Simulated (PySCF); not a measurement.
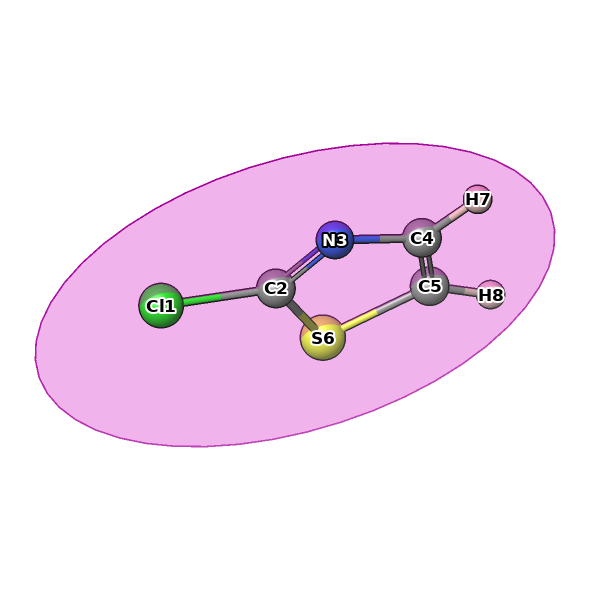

A disc through the centre of mass is drawn in. Depth is shown by fading: the farther an atom, the more it takes the colour of the background. The computed structure is the end point of a GFN2-xTB optimisation. No frequency run is at hand to confirm it as a minimum.

Question: Is the plane of the disc a mirror plane of the structure?

Answer: Yes. The reflection leaves Cl1, C2, N3, C4, C5, S6, H7, H8 in place. The point group is Cs.

Timing: the TDDFT B3LYP/def2-SVPD run behind this (8 atoms in its input) took 11 s on one thread (processor not recorded).
